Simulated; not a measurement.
## Molecular dynamics of SiNH₅O (part 1 of 5)

The run: molecular dynamics of SiNH₅O. Method and program: RKS PBE0-D4/def2-SVP.

It belongs to a series of runs on one base structure; here: dynamics from the last frame of an earlier run. Figures and captions count atoms from 1; the log counts them from 0 in places.

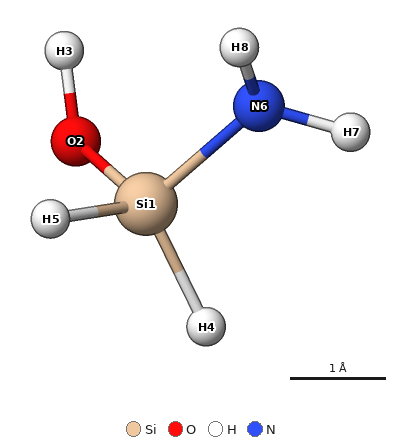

**Figure 1.** The structure as given in the input (ball-and-stick view, seen at a tilt; atoms are numbered from 1 in the order of the input). Bond lengths as drawn: H–N 1.00 to 1.02 Å, H–O 0.96 Å, H–Si 1.46 to 1.47 Å, N–Si 1.71 Å and O–Si 1.69 Å.

### The input
```yaml
crystal:
  periodic: [false, false, false]
  atoms:
    - { symbol: Si, position_ang: [0.029007, -0.123739, 0.00701] }
    - { symbol: O, position_ang: [-0.203093, 0.036428, 1.678289] }
    - { symbol: H, position_ang: [-1.054248, -0.223828, 2.046437] }
    - { symbol: H, position_ang: [1.463039, -0.263831, -0.305529] }
    - { symbol: H, position_ang: [-0.535344, 1.041035, -0.658239] }
    - { symbol: "N", position_ang: [-0.795649, -1.469003, -0.645572] }
    - { symbol: H, position_ang: [-0.262364, -2.246839, -0.990979] }
    - { symbol: H, position_ang: [-1.70393, -1.371374, -1.091589] }
basis:
  gaussian: { orbitals: def2-SVP }
hamiltonian:
  xc: pbe0
  dispersion: d4
md:
  timestep: 0.25
  n_steps: 250
  ensemble: nve_milne
  temperature: 100.0
  initial_velocities: maxwell_boltzmann
  seed: 930220
```

Machine: 1 thread of Arm Neoverse V2, 24 GiB of memory available, shared host.

Run as:
```bash
dft run input.yaml --threads 1 --pin off --max-ram 2048MiB --backend cpu --events-out ev --progress --plain --runs-dir out
```

### Log
```
Engine: dft, aarch64-unknown-linux-gnu
Functional definition: PBE0
  parameter a = 0.25
  parameter kappa = 0.804
  parameter beta = 0.06672455060314922
  exchange = (1 - a)*pbe_x(kappa = kappa, mu = beta*pi^2/3) + a*exact_x
  correlation = pbe_c(beta = beta)
741 factors; integrals over basis functions are off by at most 6.1e-4 eV
mean field evaluation 1: about -11477.7277 eV, gradient 6.4e1 eV
mean field evaluation 2: about -11470.1766 eV, gradient 8.7e1 eV
mean field evaluation 4: about -11485.0861 eV, gradient 3.4e0 eV
mean field evaluation 8: about -11485.1161 eV, gradient 8.0e-2 eV
mean field -11485.11611907 eV, -422.0702324845 hartree, gradient 4.0e-5 eV, S^2 0.000000; 0 other end points of the search recorded, 0 dependent functions left out
the calculation of the forces begins
reference -11485.11614237 eV, -422.0702333407 hartree; 17, 17 occupied and 54, 54 virtual orbitals, 741 factors
md step     0: t =     0.00 fs  T =   100.0 K  F+E_penalty+E_count = -11485.21106133 eV  E_kin = 0.077556 eV  conserved = -11485.13350533 eV  (23 SCF iters)
these checks for a lower state are left out or cut short: starts, cluster_reference, orbital_swaps, neighbouring_geometries, increment
741 factors; integrals over basis functions are off by at most 6.1e-4 eV
mean field evaluation 16: about -11485.1055 eV, gradient 3.3e-1 eV
mean field -11485.11393258 eV, -422.0701521323 hartree, gradient 7.1e-6 eV, S^2 0.000000; 0 other end points of the search recorded, 0 dependent functions left out
the calculation of the forces begins
reference -11485.11395589 eV, -422.0701529890 hartree; 17, 17 occupied and 54, 54 virtual orbitals, 741 factors
md step     1: t =     0.25 fs  T =    97.2 K  F+E_penalty+E_count = -11485.20886675 eV  E_kin = 0.075381 eV  conserved = -11485.13348607 eV  (22 SCF iters)
[... from here on the SCF iterations and repeated set-up lines of each step are left out, up to the last step ...]
md step     2: t =     0.50 fs  T =    94.0 K  F+E_penalty+E_count = -11485.20636486 eV  E_kin = 0.072865 eV  conserved = -11485.13350012 eV  (21 SCF iters)
md step     3: t =     0.75 fs  T =    90.8 K  F+E_penalty+E_count = -11485.20391659 eV  E_kin = 0.070415 eV  conserved = -11485.13350166 eV  (21 SCF iters)
md step     4: t =     1.00 fs  T =    88.2 K  F+E_penalty+E_count = -11485.20191593 eV  E_kin = 0.068415 eV  conserved = -11485.13350045 eV  (21 SCF iters)
md step     5: t =     1.25 fs  T =    86.7 K  F+E_penalty+E_count = -11485.20073037 eV  E_kin = 0.067230 eV  conserved = -11485.13350023 eV  (21 SCF iters)
md step     6: t =     1.50 fs  T =    86.6 K  F+E_penalty+E_count = -11485.20065580 eV  E_kin = 0.067155 eV  conserved = -11485.13350121 eV  (21 SCF iters)
md step     7: t =     1.75 fs  T =    88.2 K  F+E_penalty+E_count = -11485.20188170 eV  E_kin = 0.068381 eV  conserved = -11485.13350068 eV  (21 SCF iters)
md step     8: t =     2.00 fs  T =    91.5 K  F+E_penalty+E_count = -11485.20447245 eV  E_kin = 0.070972 eV  conserved = -11485.13350059 eV  (22 SCF iters)
md step     9: t =     2.25 fs  T =    96.5 K  F+E_penalty+E_count = -11485.20835952 eV  E_kin = 0.074859 eV  conserved = -11485.13350050 eV  (22 SCF iters)
md step    10: t =     2.50 fs  T =   103.0 K  F+E_penalty+E_count = -11485.21334538 eV  E_kin = 0.079845 eV  conserved = -11485.13350082 eV  (22 SCF iters)
md step    11: t =     2.75 fs  T =   110.4 K  F+E_penalty+E_count = -11485.21912157 eV  E_kin = 0.085621 eV  conserved = -11485.13350085 eV  (21 SCF iters)
md step    12: t =     3.00 fs  T =   118.4 K  F+E_penalty+E_count = -11485.22529352 eV  E_kin = 0.091794 eV  conserved = -11485.13349973 eV  (21 SCF iters)
md step    13: t =     3.25 fs  T =   126.2 K  F+E_penalty+E_count = -11485.23141295 eV  E_kin = 0.097912 eV  conserved = -11485.13350084 eV  (21 SCF iters)
md step    14: t =     3.50 fs  T =   133.5 K  F+E_penalty+E_count = -11485.23701929 eV  E_kin = 0.103518 eV  conserved = -11485.13350100 eV  (21 SCF iters)
md step    15: t =     3.75 fs  T =   139.5 K  F+E_penalty+E_count = -11485.24168270 eV  E_kin = 0.108184 eV  conserved = -11485.13349918 eV  (22 SCF iters)
md step    16: t =     4.00 fs  T =   143.8 K  F+E_penalty+E_count = -11485.24504915 eV  E_kin = 0.111548 eV  conserved = -11485.13350084 eV  (22 SCF iters)
md step    17: t =     4.25 fs  T =   146.2 K  F+E_penalty+E_count = -11485.24688418 eV  E_kin = 0.113383 eV  conserved = -11485.13350109 eV  (22 SCF iters)
md step    18: t =     4.50 fs  T =   146.5 K  F+E_penalty+E_count = -11485.24710743 eV  E_kin = 0.113608 eV  conserved = -11485.13349910 eV  (22 SCF iters)
md step    19: t =     4.75 fs  T =   144.8 K  F+E_penalty+E_count = -11485.24581421 eV  E_kin = 0.112313 eV  conserved = -11485.13350090 eV  (22 SCF iters)
md step    20: t =     5.00 fs  T =   141.5 K  F+E_penalty+E_count = -11485.24327662 eV  E_kin = 0.109775 eV  conserved = -11485.13350165 eV  (22 SCF iters)
md step    21: t =     5.25 fs  T =   137.2 K  F+E_penalty+E_count = -11485.23991747 eV  E_kin = 0.106417 eV  conserved = -11485.13350013 eV  (24 SCF iters)
md step    22: t =     5.50 fs  T =   132.5 K  F+E_penalty+E_count = -11485.23626406 eV  E_kin = 0.102763 eV  conserved = -11485.13350153 eV  (21 SCF iters)
md step    23: t =     5.75 fs  T =   128.1 K  F+E_penalty+E_count = -11485.23287324 eV  E_kin = 0.099372 eV  conserved = -11485.13350174 eV  (22 SCF iters)
md step    24: t =     6.00 fs  T =   124.7 K  F+E_penalty+E_count = -11485.23024931 eV  E_kin = 0.096748 eV  conserved = -11485.13350106 eV  (22 SCF iters)
md step    25: t =     6.25 fs  T =   122.8 K  F+E_penalty+E_count = -11485.22876540 eV  E_kin = 0.095264 eV  conserved = -11485.13350149 eV  (22 SCF iters)
md step    26: t =     6.50 fs  T =   122.6 K  F+E_penalty+E_count = -11485.22860187 eV  E_kin = 0.095100 eV  conserved = -11485.13350152 eV  (21 SCF iters)
md step    27: t =     6.75 fs  T =   124.1 K  F+E_penalty+E_count = -11485.22972010 eV  E_kin = 0.096218 eV  conserved = -11485.13350180 eV  (21 SCF iters)
md step    28: t =     7.00 fs  T =   126.8 K  F+E_penalty+E_count = -11485.23187653 eV  E_kin = 0.098375 eV  conserved = -11485.13350107 eV  (21 SCF iters)
md step    29: t =     7.25 fs  T =   130.4 K  F+E_penalty+E_count = -11485.23466986 eV  E_kin = 0.101169 eV  conserved = -11485.13350087 eV  (21 SCF iters)
md step    30: t =     7.50 fs  T =   134.2 K  F+E_penalty+E_count = -11485.23761695 eV  E_kin = 0.104115 eV  conserved = -11485.13350181 eV  (21 SCF iters)
md step    31: t =     7.75 fs  T =   137.6 K  F+E_penalty+E_count = -11485.24023868 eV  E_kin = 0.106738 eV  conserved = -11485.13350020 eV  (21 SCF iters)
md step    32: t =     8.00 fs  T =   140.1 K  F+E_penalty+E_count = -11485.24213444 eV  E_kin = 0.108634 eV  conserved = -11485.13350004 eV  (21 SCF iters)
md step    33: t =     8.25 fs  T =   141.2 K  F+E_penalty+E_count = -11485.24304080 eV  E_kin = 0.109539 eV  conserved = -11485.13350179 eV  (21 SCF iters)
md step    34: t =     8.50 fs  T =   141.0 K  F+E_penalty+E_count = -11485.24286049 eV  E_kin = 0.109361 eV  conserved = -11485.13349993 eV  (21 SCF iters)
md step    35: t =     8.75 fs  T =   139.5 K  F+E_penalty+E_count = -11485.24166286 eV  E_kin = 0.108163 eV  conserved = -11485.13349988 eV  (21 SCF iters)
md step    36: t =     9.00 fs  T =   136.9 K  F+E_penalty+E_count = -11485.23966102 eV  E_kin = 0.106159 eV  conserved = -11485.13350189 eV  (21 SCF iters)
md step    37: t =     9.25 fs  T =   133.7 K  F+E_penalty+E_count = -11485.23716945 eV  E_kin = 0.103669 eV  conserved = -11485.13350028 eV  (21 SCF iters)
md step    38: t =     9.50 fs  T =   130.3 K  F+E_penalty+E_count = -11485.23455627 eV  E_kin = 0.101056 eV  conserved = -11485.13350036 eV  (21 SCF iters)
md step    39: t =     9.75 fs  T =   127.2 K  F+E_penalty+E_count = -11485.23219036 eV  E_kin = 0.098689 eV  conserved = -11485.13350162 eV  (22 SCF iters)
md step    40: t =    10.00 fs  T =   124.9 K  F+E_penalty+E_count = -11485.23039404 eV  E_kin = 0.096893 eV  conserved = -11485.13350063 eV  (22 SCF iters)
md step    41: t =    10.25 fs  T =   123.7 K  F+E_penalty+E_count = -11485.22940605 eV  E_kin = 0.095905 eV  conserved = -11485.13350062 eV  (22 SCF iters)
md step    42: t =    10.50 fs  T =   123.6 K  F+E_penalty+E_count = -11485.22935404 eV  E_kin = 0.095853 eV  conserved = -11485.13350100 eV  (22 SCF iters)
md step    43: t =    10.75 fs  T =   124.7 K  F+E_penalty+E_count = -11485.23023921 eV  E_kin = 0.096738 eV  conserved = -11485.13350089 eV  (22 SCF iters)
md step    44: t =    11.00 fs  T =   126.9 K  F+E_penalty+E_count = -11485.23193664 eV  E_kin = 0.098436 eV  conserved = -11485.13350085 eV  (24 SCF iters)
md step    45: t =    11.25 fs  T =   129.8 K  F+E_penalty+E_count = -11485.23420480 eV  E_kin = 0.100705 eV  conserved = -11485.13350029 eV  (22 SCF iters)
md step    46: t =    11.50 fs  T =   133.1 K  F+E_penalty+E_count = -11485.23670607 eV  E_kin = 0.103205 eV  conserved = -11485.13350063 eV  (21 SCF iters)
md step    47: t =    11.75 fs  T =   136.1 K  F+E_penalty+E_count = -11485.23904189 eV  E_kin = 0.105541 eV  conserved = -11485.13350057 eV  (21 SCF iters)
md step    48: t =    12.00 fs  T =   138.3 K  F+E_penalty+E_count = -11485.24078875 eV  E_kin = 0.107290 eV  conserved = -11485.13349922 eV  (22 SCF iters)
md step    49: t =    12.25 fs  T =   139.3 K  F+E_penalty+E_count = -11485.24154499 eV  E_kin = 0.108044 eV  conserved = -11485.13350078 eV  (22 SCF iters)
md step    50: t =    12.50 fs  T =   138.6 K  F+E_penalty+E_count = -11485.24097962 eV  E_kin = 0.107479 eV  conserved = -11485.13350071 eV  (21 SCF iters)
md step    51: t =    12.75 fs  T =   135.9 K  F+E_penalty+E_count = -11485.23887793 eV  E_kin = 0.105379 eV  conserved = -11485.13349900 eV  (22 SCF iters)
md step    52: t =    13.00 fs  T =   131.1 K  F+E_penalty+E_count = -11485.23518074 eV  E_kin = 0.101680 eV  conserved = -11485.13350090 eV  (22 SCF iters)
md step    53: t =    13.25 fs  T =   124.4 K  F+E_penalty+E_count = -11485.23000982 eV  E_kin = 0.096509 eV  conserved = -11485.13350087 eV  (22 SCF iters)
md step    54: t =    13.50 fs  T =   116.3 K  F+E_penalty+E_count = -11485.22367248 eV  E_kin = 0.090173 eV  conserved = -11485.13349935 eV  (22 SCF iters)
md step    55: t =    13.75 fs  T =   107.2 K  F+E_penalty+E_count = -11485.21664162 eV  E_kin = 0.083141 eV  conserved = -11485.13350100 eV  (22 SCF iters)
md step    56: t =    14.00 fs  T =    98.0 K  F+E_penalty+E_count = -11485.20950718 eV  E_kin = 0.076006 eV  conserved = -11485.13350105 eV  (21 SCF iters)
md step    57: t =    14.25 fs  T =    89.5 K  F+E_penalty+E_count = -11485.20290449 eV  E_kin = 0.069404 eV  conserved = -11485.13350017 eV  (22 SCF iters)
md step    58: t =    14.50 fs  T =    82.4 K  F+E_penalty+E_count = -11485.19742953 eV  E_kin = 0.063928 eV  conserved = -11485.13350109 eV  (22 SCF iters)
md step    59: t =    14.75 fs  T =    77.4 K  F+E_penalty+E_count = -11485.19355080 eV  E_kin = 0.060050 eV  conserved = -11485.13350114 eV  (22 SCF iters)
md step    60: t =    15.00 fs  T =    74.8 K  F+E_penalty+E_count = -11485.19154078 eV  E_kin = 0.058040 eV  conserved = -11485.13350109 eV  (22 SCF iters)
md step    61: t =    15.25 fs  T =    74.7 K  F+E_penalty+E_count = -11485.19143820 eV  E_kin = 0.057937 eV  conserved = -11485.13350076 eV  (22 SCF iters)
md step    62: t =    15.50 fs  T =    76.8 K  F+E_penalty+E_count = -11485.19304673 eV  E_kin = 0.059546 eV  conserved = -11485.13350075 eV  (22 SCF iters)
md step    63: t =    15.75 fs  T =    80.6 K  F+E_penalty+E_count = -11485.19597599 eV  E_kin = 0.062474 eV  conserved = -11485.13350149 eV  (22 SCF iters)
md step    64: t =    16.00 fs  T =    85.4 K  F+E_penalty+E_count = -11485.19971188 eV  E_kin = 0.066212 eV  conserved = -11485.13350001 eV  (21 SCF iters)
md step    65: t =    16.25 fs  T =    90.5 K  F+E_penalty+E_count = -11485.20369956 eV  E_kin = 0.070199 eV  conserved = -11485.13350007 eV  (22 SCF iters)
md step    66: t =    16.50 fs  T =    95.3 K  F+E_penalty+E_count = -11485.20742778 eV  E_kin = 0.073926 eV  conserved = -11485.13350149 eV  (22 SCF iters)
md step    67: t =    16.75 fs  T =    99.3 K  F+E_penalty+E_count = -11485.21049632 eV  E_kin = 0.076997 eV  conserved = -11485.13349946 eV  (24 SCF iters)
md step    68: t =    17.00 fs  T =   102.1 K  F+E_penalty+E_count = -11485.21265811 eV  E_kin = 0.079158 eV  conserved = -11485.13349971 eV  (22 SCF iters)
md step    69: t =    17.25 fs  T =   103.6 K  F+E_penalty+E_count = -11485.21383531 eV  E_kin = 0.080334 eV  conserved = -11485.13350140 eV  (22 SCF iters)
md step    70: t =    17.50 fs  T =   103.9 K  F+E_penalty+E_count = -11485.21410908 eV  E_kin = 0.080610 eV  conserved = -11485.13349944 eV  (22 SCF iters)
md step    71: t =    17.75 fs  T =   103.4 K  F+E_penalty+E_count = -11485.21369087 eV  E_kin = 0.080191 eV  conserved = -11485.13349981 eV  (22 SCF iters)
md step    72: t =    18.00 fs  T =   102.4 K  F+E_penalty+E_count = -11485.21288045 eV  E_kin = 0.079379 eV  conserved = -11485.13350122 eV  (22 SCF iters)
md step    73: t =    18.25 fs  T =   101.2 K  F+E_penalty+E_count = -11485.21201841 eV  E_kin = 0.078519 eV  conserved = -11485.13349979 eV  (22 SCF iters)
md step    74: t =    18.50 fs  T =   100.5 K  F+E_penalty+E_count = -11485.21144064 eV  E_kin = 0.077941 eV  conserved = -11485.13350001 eV  (22 SCF iters)
md step    75: t =    18.75 fs  T =   100.5 K  F+E_penalty+E_count = -11485.21143590 eV  E_kin = 0.077935 eV  conserved = -11485.13350071 eV  (21 SCF iters)
md step    76: t =    19.00 fs  T =   101.5 K  F+E_penalty+E_count = -11485.21221153 eV  E_kin = 0.078711 eV  conserved = -11485.13350018 eV  (21 SCF iters)
md step    77: t =    19.25 fs  T =   103.6 K  F+E_penalty+E_count = -11485.21387180 eV  E_kin = 0.080372 eV  conserved = -11485.13350012 eV  (21 SCF iters)
md step    78: t =    19.50 fs  T =   106.9 K  F+E_penalty+E_count = -11485.21640503 eV  E_kin = 0.082905 eV  conserved = -11485.13349997 eV  (21 SCF iters)
md step    79: t =    19.75 fs  T =   111.1 K  F+E_penalty+E_count = -11485.21968223 eV  E_kin = 0.086182 eV  conserved = -11485.13350048 eV  (22 SCF iters)
md step    80: t =    20.00 fs  T =   116.0 K  F+E_penalty+E_count = -11485.22347147 eV  E_kin = 0.089971 eV  conserved = -11485.13350074 eV  (22 SCF iters)
md step    81: t =    20.25 fs  T =   121.1 K  F+E_penalty+E_count = -11485.22745751 eV  E_kin = 0.093958 eV  conserved = -11485.13349980 eV  (22 SCF iters)
md step    82: t =    20.50 fs  T =   126.1 K  F+E_penalty+E_count = -11485.23127758 eV  E_kin = 0.097776 eV  conserved = -11485.13350123 eV  (22 SCF iters)
md step    83: t =    20.75 fs  T =   130.3 K  F+E_penalty+E_count = -11485.23456234 eV  E_kin = 0.101061 eV  conserved = -11485.13350085 eV  (22 SCF iters)
md step    84: t =    21.00 fs  T =   133.4 K  F+E_penalty+E_count = -11485.23698205 eV  E_kin = 0.103483 eV  conserved = -11485.13349938 eV  (22 SCF iters)
md step    85: t =    21.25 fs  T =   135.1 K  F+E_penalty+E_count = -11485.23829445 eV  E_kin = 0.104793 eV  conserved = -11485.13350141 eV  (22 SCF iters)
md step    86: t =    21.50 fs  T =   135.2 K  F+E_penalty+E_count = -11485.23838834 eV  E_kin = 0.104887 eV  conserved = -11485.13350097 eV  (22 SCF iters)
md step    87: t =    21.75 fs  T =   133.9 K  F+E_penalty+E_count = -11485.23731432 eV  E_kin = 0.103815 eV  conserved = -11485.13349944 eV  (22 SCF iters)
md step    88: t =    22.00 fs  T =   131.3 K  F+E_penalty+E_count = -11485.23529769 eV  E_kin = 0.101796 eV  conserved = -11485.13350156 eV  (22 SCF iters)
md step    89: t =    22.25 fs  T =   127.9 K  F+E_penalty+E_count = -11485.23272548 eV  E_kin = 0.099224 eV  conserved = -11485.13350122 eV  (24 SCF iters)
md step    90: t =    22.50 fs  T =   124.6 K  F+E_penalty+E_count = -11485.23010605 eV  E_kin = 0.096606 eV  conserved = -11485.13349989 eV  (22 SCF iters)
md step    91: t =    22.75 fs  T =   121.9 K  F+E_penalty+E_count = -11485.22800475 eV  E_kin = 0.094503 eV  conserved = -11485.13350147 eV  (22 SCF iters)
md step    92: t =    23.00 fs  T =   120.5 K  F+E_penalty+E_count = -11485.22695772 eV  E_kin = 0.093456 eV  conserved = -11485.13350132 eV  (22 SCF iters)
md step    93: t =    23.25 fs  T =   121.1 K  F+E_penalty+E_count = -11485.22738709 eV  E_kin = 0.093886 eV  conserved = -11485.13350086 eV  (22 SCF iters)
md step    94: t =    23.50 fs  T =   123.8 K  F+E_penalty+E_count = -11485.22952829 eV  E_kin = 0.096027 eV  conserved = -11485.13350126 eV  (22 SCF iters)
md step    95: t =    23.75 fs  T =   128.8 K  F+E_penalty+E_count = -11485.23338413 eV  E_kin = 0.099883 eV  conserved = -11485.13350122 eV  (22 SCF iters)
md step    96: t =    24.00 fs  T =   135.7 K  F+E_penalty+E_count = -11485.23872178 eV  E_kin = 0.105220 eV  conserved = -11485.13350142 eV  (22 SCF iters)
md step    97: t =    24.25 fs  T =   143.9 K  F+E_penalty+E_count = -11485.24510945 eV  E_kin = 0.111609 eV  conserved = -11485.13350071 eV  (22 SCF iters)
md step    98: t =    24.50 fs  T =   152.8 K  F+E_penalty+E_count = -11485.25198239 eV  E_kin = 0.118482 eV  conserved = -11485.13350086 eV  (21 SCF iters)
md step    99: t =    24.75 fs  T =   161.5 K  F+E_penalty+E_count = -11485.25873227 eV  E_kin = 0.125231 eV  conserved = -11485.13350167 eV  (22 SCF iters)
md step   100: t =    25.00 fs  T =   169.3 K  F+E_penalty+E_count = -11485.26479364 eV  E_kin = 0.131294 eV  conserved = -11485.13349990 eV  (22 SCF iters)
md step   101: t =    25.25 fs  T =   175.6 K  F+E_penalty+E_count = -11485.26971571 eV  E_kin = 0.136215 eV  conserved = -11485.13350033 eV  (22 SCF iters)
md step   102: t =    25.50 fs  T =   180.1 K  F+E_penalty+E_count = -11485.27321143 eV  E_kin = 0.139710 eV  conserved = -11485.13350153 eV  (22 SCF iters)
md step   103: t =    25.75 fs  T =   182.7 K  F+E_penalty+E_count = -11485.27517663 eV  E_kin = 0.141677 eV  conserved = -11485.13349962 eV  (22 SCF iters)
md step   104: t =    26.00 fs  T =   183.3 K  F+E_penalty+E_count = -11485.27568307 eV  E_kin = 0.142183 eV  conserved = -11485.13350026 eV  (22 SCF iters)
md step   105: t =    26.25 fs  T =   182.4 K  F+E_penalty+E_count = -11485.27495024 eV  E_kin = 0.141449 eV  conserved = -11485.13350145 eV  (22 SCF iters)
md step   106: t =    26.50 fs  T =   180.3 K  F+E_penalty+E_count = -11485.27330302 eV  E_kin = 0.139803 eV  conserved = -11485.13349993 eV  (22 SCF iters)
md step   107: t =    26.75 fs  T =   177.5 K  F+E_penalty+E_count = -11485.27112332 eV  E_kin = 0.137623 eV  conserved = -11485.13349995 eV  (22 SCF iters)
md step   108: t =    27.00 fs  T =   174.5 K  F+E_penalty+E_count = -11485.26880208 eV  E_kin = 0.135301 eV  conserved = -11485.13350069 eV  (22 SCF iters)
md step   109: t =    27.25 fs  T =   171.7 K  F+E_penalty+E_count = -11485.26669084 eV  E_kin = 0.133191 eV  conserved = -11485.13349997 eV  (22 SCF iters)
md step   110: t =    27.50 fs  T =   169.6 K  F+E_penalty+E_count = -11485.26506773 eV  E_kin = 0.131568 eV  conserved = -11485.13350014 eV  (22 SCF iters)
md step   111: t =    27.75 fs  T =   168.4 K  F+E_penalty+E_count = -11485.26410783 eV  E_kin = 0.130608 eV  conserved = -11485.13350020 eV  (24 SCF iters)
md step   112: t =    28.00 fs  T =   168.1 K  F+E_penalty+E_count = -11485.26386625 eV  E_kin = 0.130366 eV  conserved = -11485.13350054 eV  (22 SCF iters)
md step   113: t =    28.25 fs  T =   168.6 K  F+E_penalty+E_count = -11485.26427560 eV  E_kin = 0.130775 eV  conserved = -11485.13350030 eV  (22 SCF iters)
md step   114: t =    28.50 fs  T =   169.8 K  F+E_penalty+E_count = -11485.26515266 eV  E_kin = 0.131653 eV  conserved = -11485.13349961 eV  (22 SCF iters)
md step   115: t =    28.75 fs  T =   171.1 K  F+E_penalty+E_count = -11485.26621910 eV  E_kin = 0.132718 eV  conserved = -11485.13350099 eV  (21 SCF iters)
md step   116: t =    29.00 fs  T =   172.3 K  F+E_penalty+E_count = -11485.26713560 eV  E_kin = 0.133635 eV  conserved = -11485.13350030 eV  (22 SCF iters)
md step   117: t =    29.25 fs  T =   172.8 K  F+E_penalty+E_count = -11485.26754363 eV  E_kin = 0.134044 eV  conserved = -11485.13349913 eV  (22 SCF iters)
md step   118: t =    29.50 fs  T =   172.3 K  F+E_penalty+E_count = -11485.26711450 eV  E_kin = 0.133613 eV  conserved = -11485.13350125 eV  (22 SCF iters)
md step   119: t =    29.75 fs  T =   170.3 K  F+E_penalty+E_count = -11485.26560255 eV  E_kin = 0.132102 eV  conserved = -11485.13350041 eV  (21 SCF iters)
```

Time and hardware: the PBE0-D4/def2-SVP dynamics run behind this (8 atoms in its input) took 6.2 min of wall time on one thread of Arm Neoverse V2. The machine was shared, so the time is rough. The program was a development build.
